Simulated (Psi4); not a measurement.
Energy and gradient calculation, with input and output: ZnHBr (charge +1)

The run: energy and gradient calculation of ZnHBr, charge +1, multiplicity 2. Method and program: PBE/def2-TZVP, UKS (Psi4 1.11).

The run did not end well. The geometry is that of the parent species in another charge or spin state. The geometry comes from this level: PBE0-D4/def2-TZVP.

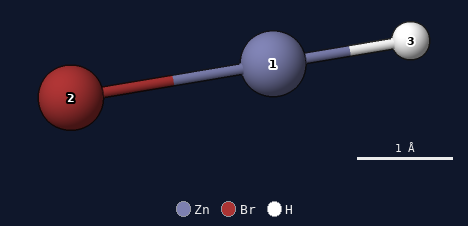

The structure as given in the input (ball-and-stick view, seen at a tilt; atoms are numbered from 1 in the order of the input). Sticks mark near contacts. Bond lengths as drawn: Br–Zn 2.24 Å and H–Zn 1.52 Å.

The input (job.in)
```
memory 1600 MB

molecule mol {
  1 2
  Zn    -0.193800    -0.111300    -0.118200
  Br     1.589400     0.729900     0.948500
  H     -1.406500    -0.683300    -0.843500
  symmetry c1
  no_reorient
  no_com
}

set basis def2-TZVP
set reference uks
set puream true
set e_convergence 1e-09
set d_convergence 1e-08
set scf_type pk
set dft_radial_points 99
set dft_spherical_points 590
set maxiter 200

e, wfn = gradient("pbe", return_wfn=True)
oeprop(wfn, "MULLIKEN_CHARGES", "QUADRUPOLE", "WIBERG_LOWDIN_INDICES")
print_variables()
```

Run as:
```bash
psi4 -n 1 job.in job.out
```

What the program printed
```
Psi4 1.11 release

gradient() will perform analytic gradient computation.

   => Loading Basis Set <=

    Name: DEF2-TZVP
    Role: ORBITAL
    Keyword: BASIS

         ---------------------------------------------------------
                                   SCF
                              UKS Reference
                        1 Threads,   1525 MiB Core
         ---------------------------------------------------------

  ==> Geometry <==

    Molecular point group: c1
    Full point group: C1

    Geometry (in Angstrom), charge = 1, multiplicity = 2:

       Center              X                  Y                   Z               Mass
    ------------   -----------------  -----------------  -----------------  -----------------
         ZN          -0.193800000000    -0.111300000000    -0.118200000000    63.929142010000
         BR           1.589400000000     0.729900000000     0.948500000000    78.918337600000
         H           -1.406500000000    -0.683300000000    -0.843500000000     1.007825032230

  Running in c1 symmetry.

  Rotational constants: A =    618.18399  B =      0.05274  C =      0.05273 [cm^-1]
  Rotational constants: A = 18532689.78144  B =   1581.05712  C =   1580.92224 [MHz]
  Nuclear repulsion =  263.194240811802104

  Charge       = 1
  Multiplicity = 2
  Electrons    = 65
  Nalpha       = 33
  Nbeta        = 32

  ==> Algorithm <==

  SCF Algorithm Type is PK.
  DIIS enabled.
  MOM disabled.
  Fractional occupation disabled.
  Guess Type is SAD.
  Energy threshold   = 1.00e-09
  Density threshold  = 1.00e-08
  Integral threshold = 1.00e-12

  ==> Primary Basis <==

  Basis Set: DEF2-TZVP
    Blend: DEF2-TZVP
    Number of shells: 36
    Number of basis functions: 102
    Number of Cartesian functions: 116
    Spherical Harmonics?: true
    Max angular momentum: 3

  ==> DFT Potential <==

   => LibXC <=

    Version 7.1.2

   => Composite Functional: PBE <=

    PBE GGA Exchange-Correlation Functional

    Deriv               =              1
    GGA                 =           TRUE
    Meta                =          FALSE

    Exchange Hybrid     =          FALSE
    MP2 Hybrid          =          FALSE

   => Exchange Functionals <=

    1.0000     XC_GGA_X_PBE

   => Correlation Functionals <=

    1.0000     XC_GGA_C_PBE

   => LibXC Density Thresholds  <==

    XC_GGA_C_PBE:  1.00E-12
    XC_GGA_X_PBE:  1.00E-15

   => Molecular Quadrature <=

    Radial Scheme          =       TREUTLER
    Pruning Scheme         =           NONE
    Nuclear Scheme         =       TREUTLER

    Blocking Scheme        =         OCTREE
    BS radius alpha        =              1
    Pruning alpha          =              1
    Radial Points          =             99
    Spherical Points       =            590
    Total Points           =         165727
    Total Blocks           =           1326
    Max Points             =            256
    Max Functions          =            100
    Weights Tolerance      =       1.00E-15

  ==> Integral Setup <==

  Using in-core PK algorithm.
   Calculation information:
      Number of atoms:                   3
      Number of AO shells:              36
      Number of primitives:             82
      Number of atomic orbitals:       116
      Number of basis functions:       102

      Integral cutoff                 1.00e-12
      Number of threads:                 1

  Performing in-core PK
  Using 27599262 doubles for integral storage.
  We computed 188069 shell quartets total.
  Whereas there are 222111 unique shell quartets.

  ==> DiskJK: Disk-Based J/K Matrices <==

    J tasked:                  Yes
    K tasked:                   No
    wK tasked:                  No
    Memory [MiB]:              825
    Schwarz Cutoff:          1E-12

  Cached 50.0% of DFT collocation blocks in 0.169 [GiB].

  Minimum eigenvalue in the overlap matrix is 8.3206902742E-03.
  Reciprocal condition number of the overlap matrix is 2.0451198743E-03.
    Using symmetric orthogonalization.

  ==> Pre-Iterations <==

  SCF Guess: Superposition of Atomic Densities via on-the-fly atomic UHF (no occupation information).

   -------------------------
    Irrep   Nso     Nmo
   -------------------------
     A        102     102
   -------------------------
    Total     102     102
   -------------------------

  ==> Iterations <==

                        Total Energy        Delta E     RMS |[F,P]|

   @UKS iter SAD: -4349.51762506384785   -4.34952e+03   0.00000e+00
   @UKS iter   1: -4349.91421421004998   -3.96589e-01   4.49264e-02 ADIIS/DIIS
   @UKS iter   2: -4301.77932339135350    4.81349e+01   9.82067e-02 ADIIS/DIIS
   @UKS iter   3: -4349.63290621767010   -4.78536e+01   4.85551e-02 ADIIS/DIIS
   @UKS iter   4: -4352.93717145620030   -3.30427e+00   6.95261e-03 ADIIS/DIIS
   @UKS iter   5: -4352.31986107919602    6.17310e-01   9.88981e-03 ADIIS/DIIS
   @UKS iter   6: -4353.09550796855274   -7.75647e-01   3.20333e-03 ADIIS/DIIS
   @UKS iter   7: -4353.12579751983958   -3.02896e-02   1.40429e-03 ADIIS/DIIS
   @UKS iter   8: -4353.03839223635168    8.74053e-02   3.02122e-03 ADIIS/DIIS
   @UKS iter   9: -4353.06052024244764   -2.21280e-02   2.53254e-03 ADIIS/DIIS
[... 181 lines of further cycles ...]
   @UKS iter 191: -4353.13209134868885   -8.09546e-02   1.09853e-03 ADIIS/DIIS
   @UKS iter 192: -4353.13338589245359   -1.29454e-03   1.01865e-03 ADIIS/DIIS
   @UKS iter 193: -4353.05437052858815    7.90154e-02   2.67290e-03 ADIIS/DIIS
   @UKS iter 194: -4353.04956194035367    4.80859e-03   2.75641e-03 ADIIS/DIIS
   @UKS iter 195: -4353.04551150296265    4.05044e-03   2.82452e-03 ADIIS/DIIS
   @UKS iter 196: -4353.04687226446185   -1.36076e-03   2.80264e-03 ADIIS/DIIS
   @UKS iter 197: -4353.04548983545919    1.38243e-03   2.82463e-03 ADIIS/DIIS
   @UKS iter 198: -4353.04457696543250    9.12870e-04   2.84002e-03 ADIIS/DIIS
   @UKS iter 199: -4353.03198076248373    1.25962e-02   3.04863e-03 ADIIS/DIIS
   @UKS iter 200: -4353.04146395530006   -9.48319e-03   2.84402e-03 ADIIS/DIIS

PsiException: Could not converge SCF iterations in 200 iterations.

  Failed to converge.

psi4.driver.p4util.exceptions.SCFConvergenceError: Could not converge SCF iterations in 200 iterations.

Printing out the relevant lines from the Psithon --> Python processed input file:
    core.set_global_option("D_CONVERGENCE", 1e-08)
    core.set_global_option("SCF_TYPE", "pk")
    core.set_global_option("DFT_RADIAL_POINTS", 99)
    core.set_global_option("DFT_SPHERICAL_POINTS", 590)
    core.set_global_option("MAXITER", 200)
--> e, wfn = gradient("pbe", return_wfn=True)
    oeprop(wfn, "MULLIKEN_CHARGES", "QUADRUPOLE", "WIBERG_LOWDIN_INDICES")
    print_variables()

!-------------------------------------------------------!
!                                                       !
!  Could not converge SCF iterations in 200 iterations. !
!                                                       !
!-------------------------------------------------------!

    Psi4 run time: 0:01:33.76
```

What the run reported

- outcome: not converged
- hardware: 1 thread of Intel Xeon (Granite Rapids), 128 GiB of memory available, shared host
- wall time: 95 s
- peak memory: 0.63 GiB

The run did not converge: “Could not converge SCF iterations in 200 iterations.” Its last values aren't those of a finished run.
